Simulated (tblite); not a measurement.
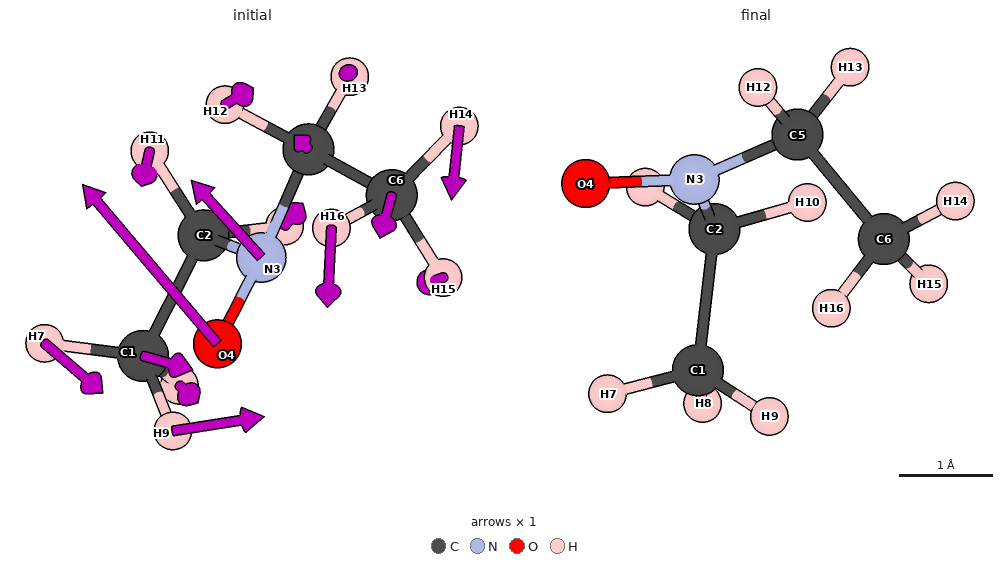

The structure of C4H10NO (multiplicity 2) before (left) and after (right) a relaxation, at one scale. The purple arrows give the displacements, at their true length.

A ball-and-stick model, seen from a free direction.

Method: GFN2-xTB geometry optimisation, gas phase in tblite. 

> What changed between the two?

Over 186 geometry steps the energy falls by 77.1 kJ/mol. O4 moves most after the best rigid fit: 2.27 Å. By element the largest moves are O 2.27 Å, H 1.17 Å, N 1.14 Å, C 0.70 Å. Some distances before and after: C2–H10 1.160 → 1.092 Å, C5–H12 1.154 → 1.092 Å, C1–H8 1.121 → 1.087 Å, C2–N3 1.410 → 1.442 Å. Bond angles that change, for instance: N3–C2–H11 119.1° → 107.7°, C1–C2–H10 101.3° → 111.0°, C1–C2–H11 116.5° → 108.5°. Among other motions, groups turn about C1–C2 by about 50°, C5–C6 by about 30°.

Cost: the GFN2-xTB geometry optimisation behind this (16 atoms in its input) took 0.95 s (wall time) on one thread of Arm Neoverse V1, with a peak memory of 0.18 GiB. The host was shared with other jobs.
